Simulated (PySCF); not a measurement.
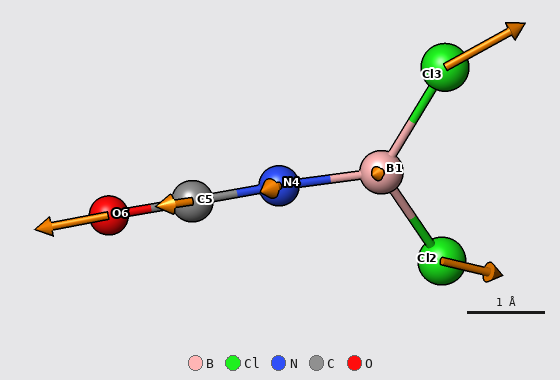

This is a relaxation of BCNOCl2. The starting structure is drawn; orange arrows show the displacements, magnified 30 times. The two geometries are superimposed by the best rigid fit.

The picture is a ball-and-stick view, seen at a tilt.

The start comes from GFN2-xTB.

Computed with PBE0-D3(BJ)/def2-SVP geometry optimisation, gas phase (PySCF). 

What happened in the run?

The atom that moves furthest after the best rigid fit is Cl3 (0.041 Å). Largest moves by element: Cl 0.041 Å, O 0.034 Å, C 0.018 Å, N 0.013 Å, B 0.007 Å. Some distances before and after: B1–Cl2 1.720 → 1.751 Å, C5–O6 1.148 → 1.163 Å, N4–C5 1.191 → 1.198 Å, B1–N4 1.395 → 1.400 Å. The energy falls by 1.13 kcal/mol in 7 geometry steps. Largest force component: 1.6 eV/Å at the start, 0.018 eV/Å at the end. The run took roughly 21 core-seconds on a shared host.
